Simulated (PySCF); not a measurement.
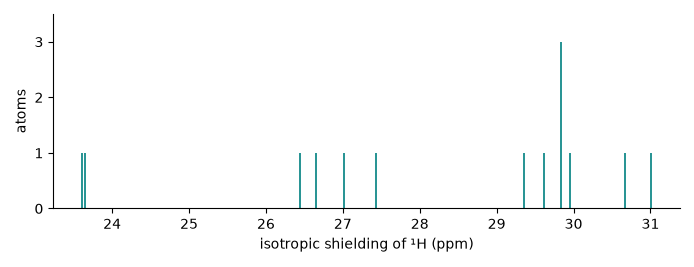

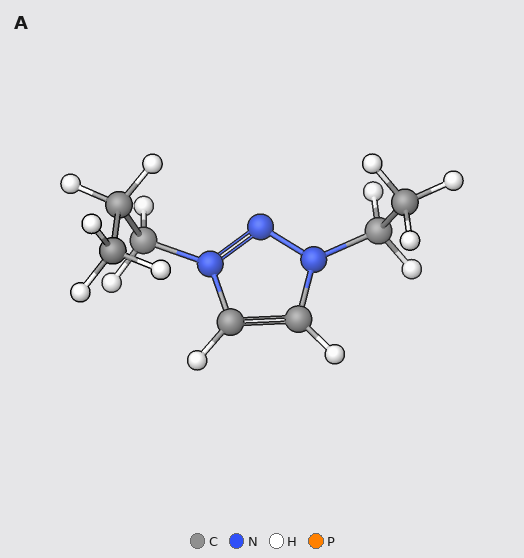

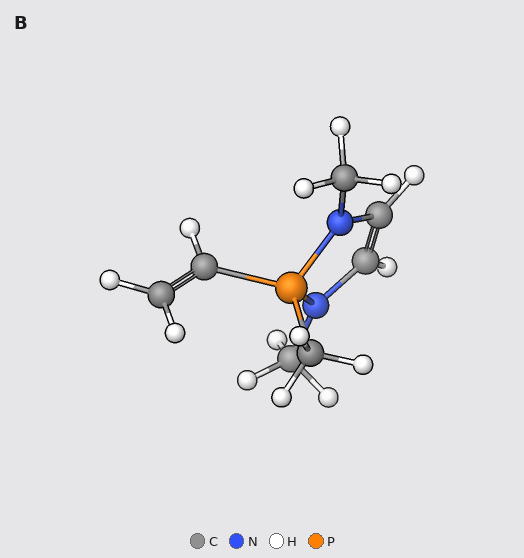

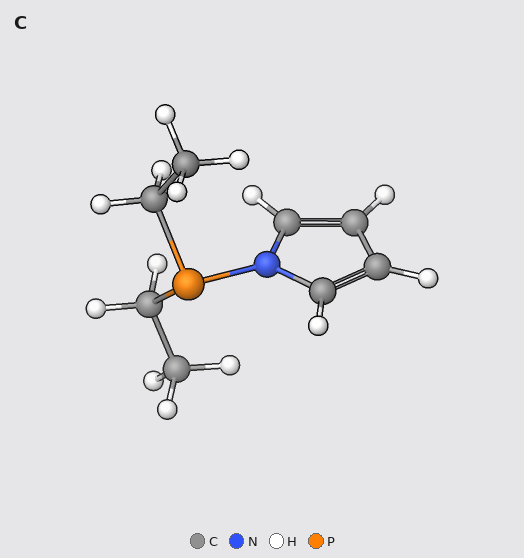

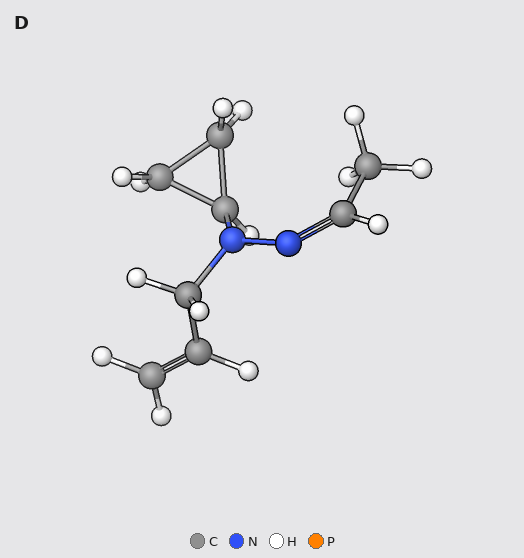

The sticks are computed shieldings of one of the molecules, for one fixed geometry (GFN2-xTB) with near-equal lines merged to their mean. Low shielding means a high chemical shift. Method: GIAO PBE0/pcSseg-1 NMR shielding, non-relativistic, gas phase (PySCF 2.14.0).

> Which molecule gives this pattern?

A, `CCC[n+]1ccn(CC)n1`. Its 14 H atoms give lines at 23.60, 23.65, 26.44, 26.65, 27.01, 27.44, 29.36, 29.62, 29.83 (3 atoms), 29.96, 30.67, 31.01 ppm.

The geometry is semi-empirical. Around P such bond lengths and angles can be off by a tenth of an ångström or more and by several degrees, and values that hang on the shape move with them.

Run times: 4 timed runs behind this (PBE0/pcSseg-1 NMR shielding; inputs of 24 atoms) took 2.4 to 3 min of wall time each, on one thread (processor not recorded).
